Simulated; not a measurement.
## Geometry relaxation of NbH2 (part 1 of 3)

NbH2 (Imma, 6 atoms in the cell), computed with DFT PBE, scalar-relativistic, plane waves, PAW, no spin polarisation.

The structure was made by swapping elements on the sites of another compound; it need not be a known phase. It belongs to a series of runs on one base structure; here: KHg2 type (Imma, No. 74). Figures and captions count atoms from 1; the log counts them from 0 in places.

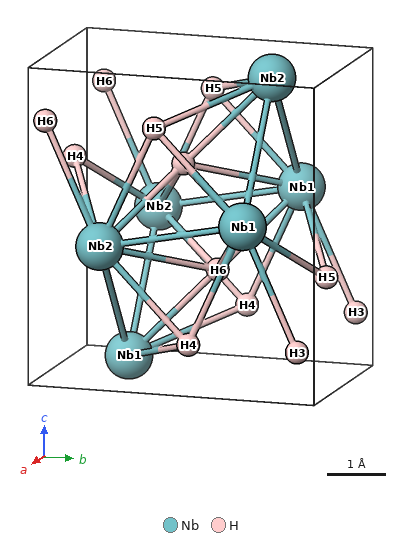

*The starting structure (ball-and-stick view of the cell 2 times as large as that of the calculation, set on its symmetry axes, seen slightly off an axis; atoms are numbered from 1 in the order of the input).*

## The input
```yaml
crystal:
  lattice:
    - [-1.6534299962, 2.5955005754, 2.8101901292]
    - [1.6534299962, -2.5955005754, 2.8101901292]
    - [1.6534299962, 2.5955005754, -2.8101901292]
  atoms:
    - { symbol: Nb, position: [0.297, 0.547, 0.75] }
    - { symbol: Nb, position: [0.703, 0.453, 0.25] }
    - { symbol: H, position: [0.103, 0.163, 0.94] }
    - { symbol: H, position: [0.723, 0.163, 0.56] }
    - { symbol: H, position: [0.277, 0.837, 0.44] }
    - { symbol: H, position: [0.897, 0.837, 0.06] }
basis:
  ecutwfc: 420
kpoints:
  mp_grid: { grid: [6, 6, 6] }
hamiltonian:
  xc: pbe
scf:
  occupations: { method: gaussian, width: 0.1 }
  lower_state_search: "off"
output:
  forces: true
  stress: true
  eigenvalues: true
relax:
  adjacent_minimum: "off"
  f_tol: 0.04
  max_steps: 70
  cell: { stress_tol: 0.4 }
```

Machine: 1 thread of AMD EPYC (Zen 3), 192 GiB of memory available, shared host.

Launch command:
```bash
dft run input.yaml --threads 1 --pin off --max-ram 2560MiB --backend cpu --events-out ev --progress --plain --runs-dir out
```

## The program's output
```
Engine: dft, x86_64-unknown-linux-gnu
Pseudopotentials: kind: paw
Pseudopotential: Nb, paw, valence charge 13, recommended cutoff 420 eV (normal), Nb.paw
Pseudopotential: H, paw, valence charge 1, recommended cutoff 420 eV (normal), H.paw
Functional definition: PBE
  parameter kappa = 0.804
  parameter beta = 0.06672455060314922
  exchange = pbe_x(kappa = kappa, mu = beta*pi^2/3)
  correlation = pbe_c(beta = beta)
Crystal: 6 atoms, lattice volume = 48.239 Å³
Basis set: ecut = 420 eV, 933 PW (Γ), exchange–correlation on 60×60×60 points (8 copies of the dense FFT grid, shifted against one another)
Bands: 21, of which v1, the nominal top of the filled ones, is band 15 counted from 1 (14 counted from 0)
Symmetry: 8 space group operations
Space group: Imma (ITA 74), of the structure as read, at distance tolerance 3.6e-5 Å
k-points: 46 of 216
Non-local potential: Nb, projectors of the file, l = 0: 3, l = 1: 2, l = 2: 2, l = 3: 1
Non-local potential: H, projectors of the file, l = 0: 2, l = 1: 1
PAW form: soft (Blöchl's): semilocal exchange-correlation on the pseudo side does not see the compensation charge
PAW one-centre angular grid: Nb, 590 points (default); XC on 64 Gauss nodes
PAW one-centre angular grid: H, 110 points (default); XC on 64 Gauss nodes
Initial density: superposition of atomic densities (neutral atoms: chi_scale 0, normalization atom), corrected by the library's trained network
Initial wavefunctions: pseudopotential atomic-orbital guess
Functional: x = pbe(κ = 0.804, μ = 0.2195149727645171), c = pbe(β = 0.06672455060314922)
SCF iter   1: F=—  HF=-9165.005910 eV  |F-HF|=—  |Δ(HF+E_count)|=         —  Δρ=5.91e-3  dr2=1.15e-2  ethr=1.77e-3  ⟨swp⟩=5.3  Hψ=4115  notcnv=0
preconditioner: auto → Kerker (q_TF=auto, 2.521 Å⁻¹)  [metal: Δε(μ)=0.041 eV  Ē_g=6.112 eV  σ=0.100 eV  W_gap=0.23  n_scr=16 (ndim 8)  ℏωp=20.0 eV  f_vac=0.000  D(μ)=3.47/eV (n_scr^D=40)]
SCF iter   2: F=—  HF=-9165.005945 eV  |F-HF|=—  |Δ(HF+E_count)|=   3.51e-5  Δρ=3.40e-3  dr2=3.88e-3  ethr=3.83e-5  ⟨swp⟩=1.5  Hψ=1414  notcnv=0
SCF iter   3: F=—  HF=-9165.005977 eV  |F-HF|=—  |Δ(HF+E_count)|=   3.22e-5  Δρ=4.35e-4  dr2=6.48e-5  ethr=1.29e-5  ⟨swp⟩=2.3  Hψ=1294  notcnv=0
SCF iter   4: F=—  HF=-9165.005981 eV  |F-HF|=—  |Δ(HF+E_count)|=   3.34e-6  Δρ=8.02e-5  dr2=3.53e-6  ethr=2.16e-7  ⟨swp⟩=2.6  Hψ=1547  notcnv=0
SCF iter   5: F=—  HF=-9165.005980 eV  |F-HF|=—  |Δ(HF+E_count)|=   2.43e-7  Δρ=2.80e-5  dr2=3.99e-7  ethr=1.18e-8  ⟨swp⟩=2.5  Hψ=1418  notcnv=0
SCF iter   6: F=-9165.005980 eV  HF=-9165.005980 eV  |F-HF|=7.42e-10  |Δ(HF+E_count)|=   3.16e-8  Δρ=4.60e-6  dr2=8.39e-9  ethr=3.33e-10  ⟨swp⟩=6.9  Hψ=3912  notcnv=0
SCF 1 converged in 6 iterations: F = -9165.005980 eV  dr2 = 8.39e-9
  greatest PAW one-centre occupation: 0.998 electrons in one spin orbital (limit 2), on the Nb atom at site 1 (counted from 0), in its partial waves of l = 0
relax step   1: F+E_penalty+E_count = -9165.00598039 eV  Δ(F+E_penalty+E_count) = +0.000e0 eV  max|allowed force component| = 7.608e-1 eV/Å  Δτ_max = 0.0000 Å  P = -1.211 GPa  Ω = 48.239 Å³  (6 SCF iters, dr2 threshold 1.00e-7 eV, accepted)
Crystal: 6 atoms, lattice volume = 46.664 Å³
Basis set: ecut = 420 eV, 913 PW (Γ), exchange–correlation on 60×60×60 points (8 copies of the dense FFT grid, shifted against one another)
Initial density: handed on by an earlier stage of this run
Initial wavefunctions: those handed on with the density
iter 1 solved again at ethr=3.10e-4 eV; its pass at ethr=3.10e-3 eV (dr2=9.30e-2 eV) is discarded
SCF iter   1: F=—  HF=-9165.584995 eV  |F-HF|=—  |Δ(HF+E_count)|=         —  Δρ=2.02e-2  dr2=9.32e-2  ethr=3.10e-4  ⟨swp⟩=1.0  Hψ=6286  notcnv=0
preconditioner: auto → Kerker (q_TF=auto, 2.535 Å⁻¹)  [metal: Δε(μ)=0.055 eV  Ē_g=6.403 eV  σ=0.100 eV  W_gap=0.29  n_scr=16 (ndim 8)  ℏωp=20.3 eV  f_vac=0.000  D(μ)=2.89/eV (n_scr^D=36)]
SCF iter   2: F=—  HF=-9165.579475 eV  |F-HF|=—  |Δ(HF+E_count)|=   5.52e-3  Δρ=1.15e-2  dr2=3.12e-2  ethr=3.10e-4  ⟨swp⟩=1.0  Hψ=966  notcnv=0
SCF iter   3: F=—  HF=-9165.578289 eV  |F-HF|=—  |Δ(HF+E_count)|=   1.19e-3  Δρ=1.11e-3  dr2=4.03e-4  ethr=1.04e-4  ⟨swp⟩=2.2  Hψ=1252  notcnv=0
SCF iter   4: F=—  HF=-9165.578306 eV  |F-HF|=—  |Δ(HF+E_count)|=   1.70e-5  Δρ=1.82e-4  dr2=8.99e-6  ethr=1.34e-6  ⟨swp⟩=2.8  Hψ=1641  notcnv=0
iter 5 did not close the SCF: its close was put off for the readings that it lacked (scf_convergence_deferred on its scf_iter line)
SCF iter   5: F=-9165.578307 eV  HF=-9165.578307 eV  |F-HF|=3.64e-8  |Δ(HF+E_count)|=   8.83e-7  Δρ=2.21e-5  dr2=1.98e-7  ethr=3.00e-8  ⟨swp⟩=2.5  Hψ=1315  notcnv=0
SCF iter   6: F=-9165.578307 eV  HF=-9165.578307 eV  |F-HF|=5.44e-10  |Δ(HF+E_count)|=   9.22e-9  Δρ=4.14e-6  dr2=5.87e-9  ethr=6.59e-10  ⟨swp⟩=2.1  Hψ=3153  notcnv=0
the search or the solves at the SCF's close seem to have found levels that the self-consistency loop had missed (the run counts 1). By its estimate they hold under 1e-12 electrons; where the run keeps them, the occupations were computed again with them
SCF 2 converged in 6 iterations: F = -9165.578307 eV  dr2 = 5.87e-9
[... from here on the iterations of each SCF are left out, up to the last one ...]
relax step   2: F+E_penalty+E_count = -9165.57830682 eV  Δ(F+E_penalty+E_count) = -5.723e-1 eV  max|allowed force component| = 7.380e-1 eV/Å  Δτ_max = 0.1619 Å  P = -0.555 GPa  Ω = 46.664 Å³  energy of the carried Pulay correction = +1.548e-3 eV  (6 SCF iters, dr2 threshold 6.00e-7 eV, accepted)
Crystal: 6 atoms, lattice volume = 45.531 Å³
Basis set: ecut = 420 eV, 869 PW (Γ), exchange–correlation on 60×60×60 points (8 copies of the dense FFT grid, shifted against one another)
preconditioner: auto → Kerker (q_TF=auto, 2.545 Å⁻¹)  [metal: Δε(μ)=0.018 eV  Ē_g=6.510 eV  σ=0.100 eV  W_gap=0.10  n_scr=16 (ndim 8)  ℏωp=20.6 eV  f_vac=0.000  D(μ)=4.67/eV (n_scr^D=54)]
SCF 3 converged in 6 iterations: F = -9165.819124 eV  dr2 = 8.10e-9
relax step   3: F+E_penalty+E_count = -9165.81912433 eV  Δ(F+E_penalty+E_count) = -2.408e-1 eV  max|allowed force component| = 8.052e-2 eV/Å  Δτ_max = 0.1392 Å  P = +1.440 GPa  Ω = 45.531 Å³  energy of the carried Pulay correction = +2.693e-3 eV  (6 SCF iters, dr2 threshold 6.00e-7 eV, accepted)
Crystal: 6 atoms, lattice volume = 46.762 Å³
Basis set: ecut = 420 eV, 921 PW (Γ), exchange–correlation on 60×60×60 points (8 copies of the dense FFT grid, shifted against one another)
preconditioner: auto → Kerker (q_TF=auto, 2.534 Å⁻¹)  [metal: Δε(μ)=0.006 eV  Ē_g=6.351 eV  σ=0.100 eV  W_gap=0.04  n_scr=16 (ndim 8)  ℏωp=20.3 eV  f_vac=0.000  D(μ)=3.20/eV (n_scr^D=40)]
SCF 4 converged in 6 iterations: F = -9165.982967 eV  dr2 = 2.31e-9
relax step   4: F+E_penalty+E_count = -9165.98296735 eV  Δ(F+E_penalty+E_count) = -1.638e-1 eV  max|allowed force component| = 9.451e-2 eV/Å  Δτ_max = 0.0536 Å  P = -1.627 GPa  Ω = 46.762 Å³  energy of the carried Pulay correction = +1.450e-3 eV  (6 SCF iters, dr2 threshold 6.00e-7 eV, accepted)
Crystal: 6 atoms, lattice volume = 45.930 Å³
Basis set: ecut = 420 eV, 899 PW (Γ), exchange–correlation on 60×60×60 points (8 copies of the dense FFT grid, shifted against one another)
preconditioner: auto → none  [metal: Δε(μ)=0.028 eV  Ē_g=6.517 eV  σ=0.100 eV  W_gap=0.15  n_scr=8 (ndim 8)  ℏωp=20.5 eV  f_vac=0.000  D(μ)=2.96/eV (n_scr^D=40)]
SCF 5 converged in 6 iterations: F = -9166.144895 eV  dr2 = 1.21e-7
relax step   5: F+E_penalty+E_count = -9166.14489521 eV  Δ(F+E_penalty+E_count) = -1.619e-1 eV  max|allowed force component| = 1.888e-1 eV/Å  Δτ_max = 0.0225 Å  P = +4.343 GPa  Ω = 45.930 Å³  energy of the carried Pulay correction = +2.287e-3 eV  (6 SCF iters, dr2 threshold 6.00e-7 eV, accepted)
Crystal: 6 atoms, lattice volume = 47.973 Å³
Basis set: ecut = 420 eV, 971 PW (Γ), exchange–correlation on 60×60×60 points (8 copies of the dense FFT grid, shifted against one another)
preconditioner: auto → none  [metal: Δε(μ)=0.048 eV  Ē_g=6.358 eV  σ=0.100 eV  W_gap=0.25  n_scr=8 (ndim 8)  ℏωp=20.1 eV  f_vac=0.000  D(μ)=3.04/eV (n_scr^D=40)]
SCF 6 converged in 6 iterations: F = -9166.262842 eV  dr2 = 3.99e-8
relax step   6: F+E_penalty+E_count = -9166.26284186 eV  Δ(F+E_penalty+E_count) = -1.179e-1 eV  max|allowed force component| = 2.963e-1 eV/Å  Δτ_max = 0.0557 Å  P = +0.955 GPa  Ω = 47.973 Å³  energy of the carried Pulay correction = +2.586e-4 eV  (6 SCF iters, dr2 threshold 6.00e-7 eV, accepted)
Crystal: 6 atoms, lattice volume = 49.237 Å³
Basis set: ecut = 420 eV, 975 PW (Γ), exchange–correlation on 60×60×60 points (8 copies of the dense FFT grid, shifted against one another)
preconditioner: auto → none  [metal: Δε(μ)=0.071 eV  Ē_g=6.347 eV  σ=0.100 eV  W_gap=0.38  n_scr=8 (ndim 8)  ℏωp=19.8 eV  f_vac=0.000  D(μ)=1.94/eV (n_scr^D=16)]
SCF 7 converged in 6 iterations: F = -9166.391025 eV  dr2 = 4.69e-8
relax step   7: F+E_penalty+E_count = -9166.39102452 eV  Δ(F+E_penalty+E_count) = -1.282e-1 eV  max|allowed force component| = 2.012e-1 eV/Å  Δτ_max = 0.0858 Å  P = +2.652 GPa  Ω = 49.237 Å³  energy of the carried Pulay correction = -9.544e-4 eV  (6 SCF iters, dr2 threshold 6.00e-7 eV, accepted)
Crystal: 6 atoms, lattice volume = 51.249 Å³
Basis set: ecut = 420 eV, 1003 PW (Γ), exchange–correlation on 60×60×60 points (8 copies of the dense FFT grid, shifted against one another)
preconditioner: auto → Kerker (q_TF=auto, 2.495 Å⁻¹)  [metal: Δε(μ)=0.030 eV  Ē_g=6.223 eV  σ=0.100 eV  W_gap=0.17  n_scr=12 (ndim 8)  ℏωp=19.4 eV  f_vac=0.000  D(μ)=2.52/eV (n_scr^D=20)]
SCF 8 converged in 6 iterations: F = -9166.570914 eV  dr2 = 8.97e-8
relax step   8: F+E_penalty+E_count = -9166.57091391 eV  Δ(F+E_penalty+E_count) = -1.799e-1 eV  max|allowed force component| = 2.295e-1 eV/Å  Δτ_max = 0.0976 Å  P = +0.945 GPa  Ω = 51.249 Å³  energy of the carried Pulay correction = -2.821e-3 eV  (6 SCF iters, dr2 threshold 6.00e-7 eV, accepted)
Crystal: 6 atoms, lattice volume = 52.272 Å³
Basis set: ecut = 420 eV, 1031 PW (Γ), exchange–correlation on 60×60×60 points (8 copies of the dense FFT grid, shifted against one another)
preconditioner: auto → Kerker (q_TF=auto, 2.487 Å⁻¹)  [metal: Δε(μ)=0.006 eV  Ē_g=6.233 eV  σ=0.100 eV  W_gap=0.03  n_scr=12 (ndim 8)  ℏωp=19.2 eV  f_vac=0.000  D(μ)=1.99/eV (n_scr^D=16)]
SCF 9 converged in 6 iterations: F = -9166.761827 eV  dr2 = 2.96e-8
relax step   9: F+E_penalty+E_count = -9166.76182731 eV  Δ(F+E_penalty+E_count) = -1.909e-1 eV  max|allowed force component| = 2.238e-1 eV/Å  Δτ_max = 0.0791 Å  P = +1.093 GPa  Ω = 52.272 Å³  energy of the carried Pulay correction = -3.741e-3 eV  (6 SCF iters, dr2 threshold 6.00e-7 eV, accepted)
Crystal: 6 atoms, lattice volume = 52.769 Å³
Basis set: ecut = 420 eV, 1037 PW (Γ), exchange–correlation on 60×60×60 points (8 copies of the dense FFT grid, shifted against one another)
preconditioner: auto → Kerker (q_TF=auto, 2.483 Å⁻¹)  [metal: Δε(μ)=0.034 eV  Ē_g=6.254 eV  σ=0.100 eV  W_gap=0.19  n_scr=12 (ndim 8)  ℏωp=19.1 eV  f_vac=0.000  D(μ)=1.46/eV (n_scr^D=6)]
SCF 10 converged in 6 iterations: F = -9166.844689 eV  dr2 = 1.53e-7
relax step  10: F+E_penalty+E_count = -9166.84468905 eV  Δ(F+E_penalty+E_count) = -8.286e-2 eV  max|allowed force component| = 1.054e0 eV/Å  Δτ_max = 0.0669 Å  P = +1.174 GPa  Ω = 52.769 Å³  energy of the carried Pulay correction = -4.183e-3 eV  (6 SCF iters, dr2 threshold 6.00e-7 eV, accepted)
Crystal: 6 atoms, lattice volume = 51.272 Å³
Basis set: ecut = 420 eV, 1005 PW (Γ), exchange–correlation on 60×60×60 points (8 copies of the dense FFT grid, shifted against one another)
preconditioner: auto → Kerker (q_TF=auto, 2.495 Å⁻¹)  [metal: Δε(μ)=0.035 eV  Ē_g=6.391 eV  σ=0.100 eV  W_gap=0.19  n_scr=10 (ndim 8)  ℏωp=19.4 eV  f_vac=0.000  D(μ)=1.32/eV (n_scr^D=6)]
SCF 11 converged in 6 iterations: F = -9166.771576 eV  dr2 = 1.33e-7
relax step  11: F+E_penalty+E_count = -9166.77157622 eV  Δ(F+E_penalty+E_count) = +7.311e-2 eV  max|allowed force component| = 1.049e0 eV/Å  Δτ_max = 0.1423 Å  P = +1.284 GPa  Ω = 51.272 Å³  energy of the carried Pulay correction = -2.842e-3 eV  (6 SCF iters, dr2 threshold 6.00e-7 eV, rejected (line search))
Crystal: 6 atoms, lattice volume = 52.444 Å³
Basis set: ecut = 420 eV, 1029 PW (Γ), exchange–correlation on 60×60×60 points (8 copies of the dense FFT grid, shifted against one another)
preconditioner: auto → Kerker (q_TF=auto, 2.486 Å⁻¹)  [metal: Δε(μ)=0.048 eV  Ē_g=6.306 eV  σ=0.100 eV  W_gap=0.26  n_scr=12 (ndim 8)  ℏωp=19.2 eV  f_vac=0.004  D(μ)=1.20/eV (n_scr^D=6)]
SCF 12 converged in 8 iterations: F = -9166.918101 eV  dr2 = 3.99e-10
relax step  12: F+E_penalty+E_count = -9166.91810139 eV  Δ(F+E_penalty+E_count) = -7.341e-2 eV  max|allowed force component| = 2.021e-1 eV/Å  Δτ_max = 0.0748 Å  P = +0.869 GPa  Ω = 52.444 Å³  energy of the carried Pulay correction = -3.895e-3 eV  (8 SCF iters, accepted)
Crystal: 6 atoms, lattice volume = 52.315 Å³
preconditioner: auto → Kerker (q_TF=auto, 2.487 Å⁻¹)  [metal: Δε(μ)=0.060 eV  Ē_g=6.207 eV  σ=0.100 eV  W_gap=0.30  n_scr=10 (ndim 8)  ℏωp=19.2 eV  f_vac=0.000  D(μ)=1.21/eV (n_scr^D=6)]
SCF 13 converged in 6 iterations: F = -9166.879237 eV  dr2 = 4.56e-8
relax step  13: F+E_penalty+E_count = -9166.87923725 eV  Δ(F+E_penalty+E_count) = +3.886e-2 eV  max|allowed force component| = 2.449e-1 eV/Å  Δτ_max = 0.0768 Å  P = -2.364 GPa  Ω = 52.315 Å³  energy of the carried Pulay correction = -3.780e-3 eV  (6 SCF iters, dr2 threshold 6.00e-7 eV, rejected (line search))
```

Time and hardware: the PBE cell relaxation behind this (6 atoms in its input) took 95 s (wall time) on one thread of AMD EPYC 7R43 (Zen 3). The machine was shared with other jobs. The program was a development build.
